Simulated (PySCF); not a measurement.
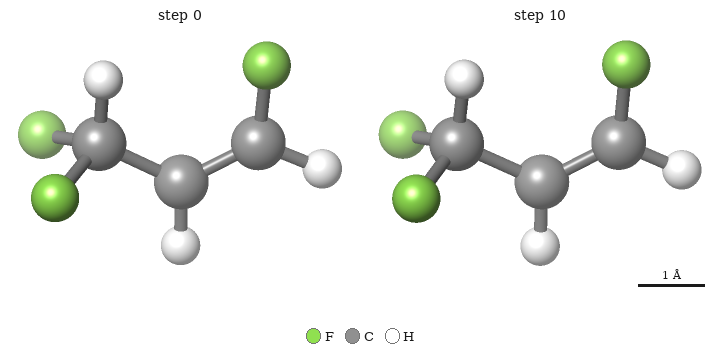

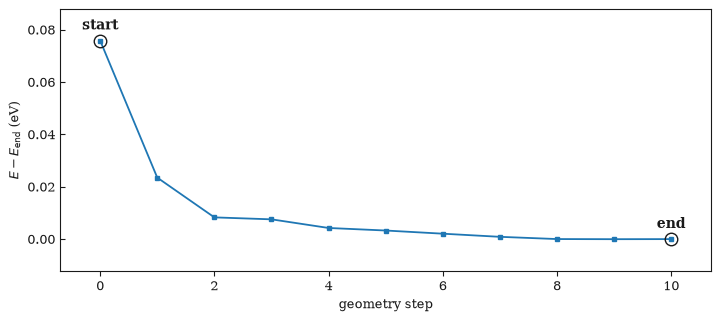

First and last geometry of a relaxation of C3H3F3, with the history of the run. A ball-and-stick model, seen at a tilt.

The start comes from GFN2-xTB. Its atoms were then displaced at random by about 0.01 Å.

All numbers below come from PBE0-D3(BJ)/def2-SVP geometry optimisation, gas phase in PySCF 2.14.0, density-fitted response routines. 

> What do the curves and the structures tell?

It converged. After 10 geometry steps the energy has fallen by 0.076 eV. The largest move after the best rigid fit is that of a C atom, 0.037 Å. By element the largest moves are C 0.037 Å, F 0.026 Å, H 0.024 Å. Near-neighbour distances that change, for instance: C–C 1.449 → 1.488 Å, C–F 1.373 → 1.354 Å, C–H 1.075 → 1.092 Å, C–F 1.312 → 1.327 Å. Bond angles that change, for instance: F–C–F 103.4° → 107.1°, C–C–H 116.2° → 112.6°, F–C–H 106.1° → 108.5°.

Time and hardware: the PBE0-D3(BJ)/def2-SVP geometry optimisation behind this (9 atoms in its input) needed 29 s of wall time on one thread of Arm Neoverse V2, with a peak memory of 0.4 GiB. The host was shared with other jobs.
